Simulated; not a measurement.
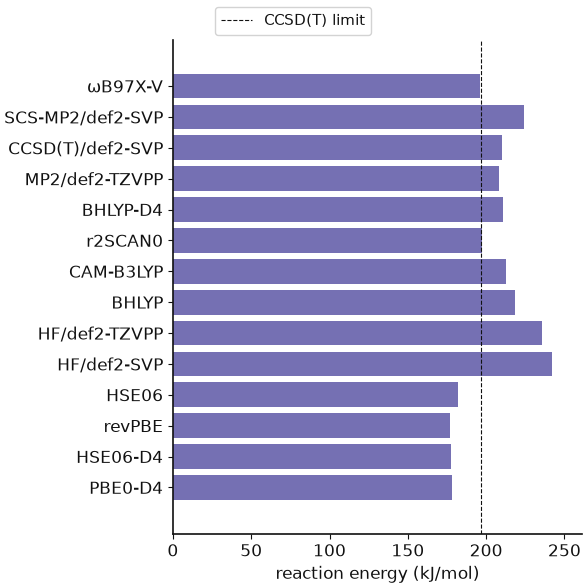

Electronic reaction energy of Al₂H₄O ([AlH2][O][AlH2]) + BSi₂H₇O ([SiH3]BO[SiH3]) → AlBSi₂H₈O ([AlH2][B]([SiH3])O[SiH3]) + AlH₃O ([OH][AlH2]) (SMILES in brackets) at several levels (functionals in def2-TZVPP unless a basis is named), isolated molecules at PBE0-D4 triple-zeta geometries, minima by their frequencies, no zero-point or thermal terms. The line is frozen-core CCSD(T) at the basis limit (MP2 extrapolated from triple and quadruple zeta, plus CCSD(T) less MP2 in a smaller set). No dispersion term is added to r2SCAN0, CAM-B3LYP, BHLYP, HSE06 and revPBE. The distance of SCS-MP2/def2-SVP, CCSD(T)/def2-SVP, MP2/def2-TZVPP and HF/def2-SVP to the limit includes basis error.

What do zero-point energy and temperature add?

Zero-point change 1.0 kJ/mol; at 298.15 K and 1 bar the CCSD(T) limit plus thermal terms gives an enthalpy of reaction of 197.3 and a free energy of 198.9 kJ/mol (harmonic PBE0-D4 modes, ideal gas).

Give the values.

| level | kJ/mol | less CCSD(T) limit |
| --- | --- | --- |
| ωB97X-V | 196.3 | −0.3 |
| SCS-MP2/def2-SVP | 224.2 | 27.7 |
| CCSD(T)/def2-SVP | 210.1 | 13.5 |
| MP2/def2-TZVPP | 208.4 | 11.9 |
| BHLYP-D4 | 210.9 | 14.3 |
| r2SCAN0 | 197.5 | 0.9 |
| CAM-B3LYP | 212.6 | 16.1 |
| BHLYP | 218.6 | 22.1 |
| HF/def2-TZVPP | 235.4 | 38.9 |
| HF/def2-SVP | 242.1 | 45.6 |
| HSE06 | 181.9 | −14.7 |
| revPBE | 176.7 | −19.8 |
| HSE06-D4 | 177.7 | −18.8 |
| PBE0-D4 | 178.1 | −18.4 |
| CCSD(T) limit | 196.6 | 0.0 |

Known limits of this run: one conformer of each flexible molecule.
